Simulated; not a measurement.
## GaH₂SF₃: single-point calculation

System: GaH₂SF₃.
Method: RKS wPBEh/6-31G.

The geometry comes from this level: PBE0-D4/def2-TZVP.

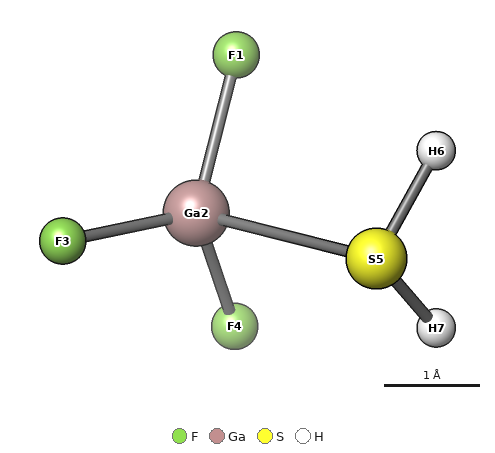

*The structure (ball-and-stick view, seen at a tilt; atoms are numbered from 1 in the order of the input). Sticks mark near contacts.*

The input
```yaml
crystal:
  periodic: [true, true, true]
  atoms:
    - {symbol: F, position_ang: [-0.744502, -0.993379, 1.556105]}
    - {symbol: Ga, position_ang: [0.379104, -0.909594, 0.213450]}
    - {symbol: F, position_ang: [2.079529, -1.075653, 0.563846]}
    - {symbol: F, position_ang: [-0.196730, -1.483877, -1.339170]}
    - {symbol: S, position_ang: [0.121189, 1.520657, -0.246888]}
    - {symbol: H, position_ang: [-0.959543, 1.598548, 0.552295]}
    - {symbol: H, position_ang: [-0.617748, 1.275097, -1.345238]}
basis:
  gaussian: {orbitals: 6-31G}
hamiltonian: {xc: {name: wPBEh}}
output: {forces: true}
```

Run on 4 threads of Intel Xeon @ 2.50GHz, 15 GiB of memory available, shared host.

Launch command:
```bash
dft run in.yaml --threads 4 --pin off --events-out ev --progress --plain --max-ram 10444MiB
```

Log
```
Error: YAML parse error: error: line 2 column 3: crystal: missing field `lattice` (a structure is typed as `lattice` and `atoms`, a molecule's as `atoms` in Å alone, or read from a run's directory, `checkpoint`)
 --> <input>:2:3
  |
1 | crystal:
2 |   periodic: [true, true, true]
  |   ^ crystal: missing field `lattice` (a structure is typed as `lattice` and `atoms`, a molecule's as `atoms` in Å alone, or read from a run's directory, `checkpoint`)
3 |   atoms:
4 |     - {symbol: F, position_ang: [-0.744502, -0.993379, 1.556105]}
  |
```

Outcome

| quantity | value |
| --- | --- |
| outcome | refused by the program |

Diagnosis

This input holds a deliberate fault: periodic. The program refused the input: “YAML parse error: error: line 2 column 3: crystal: missing field `lattice` (a structure is typed as `lattice` and `atoms`, a molecule's as `atoms` in Å alone, or read from a run's directory, `checkpoint`) --> <input>:2:3 | 1 | crystal: 2 | periodic: [true, true, true] | ^ crystal: missing field `lattice` (a structure …”

Run time: the run behind this (7 atoms in its input) lasted 0.05 s of wall time on 4 threads of Intel Xeon Platinum 8259CL. The machine was shared with other jobs. The program was a development build.
